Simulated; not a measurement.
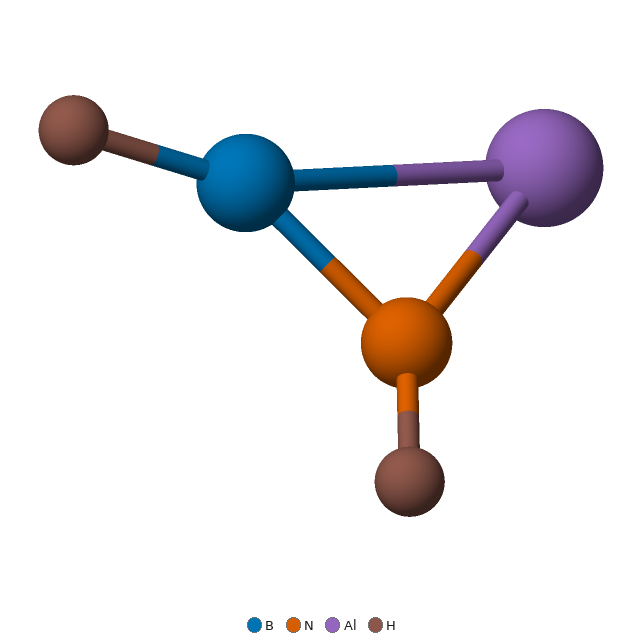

Charge 0, doublet. Computed geometry: PBE0-D4/def2-TZVP optimisation. No frequency run is at hand to confirm it as a minimum. Properties computed with UHF-CCSD(T), frozen core/def2-TZVPP.

**Give the ⟨S²⟩ of the determinant at this level.**

0.852.

**Estimate the T1 diagnostic.**

0.029.

Cost: the CCSD(T)/def2-TZVPP run behind this (5 atoms in its input) took 22 s of wall time on 2 threads of Arm Neoverse V1. The host was shared, and the program was a development build.
